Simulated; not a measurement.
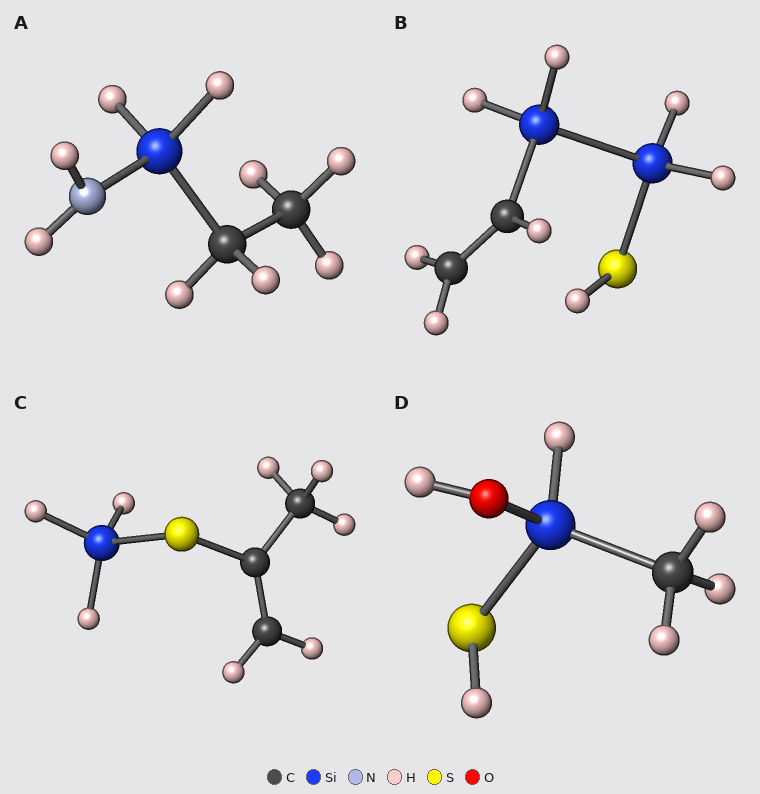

Simulated data, not a measurement (program: the program).

### Match each picture to its SMILES.
(1) C=C(C)S[SiH3]
(2) CC[SiH2]N
(3) C=C[SiH2][SiH2]S
(4) C[Si@H](O)S

A is (2), B is (3), C is (1), D is (4).

Cost: 4 timed runs behind this (inputs of 10 to 13 atoms) took 21 s to 1.7 min of wall time each, on 2 to 4 threads of Arm Neoverse V1 or Arm Neoverse V2. The hosts were shared, and the program was a development build.
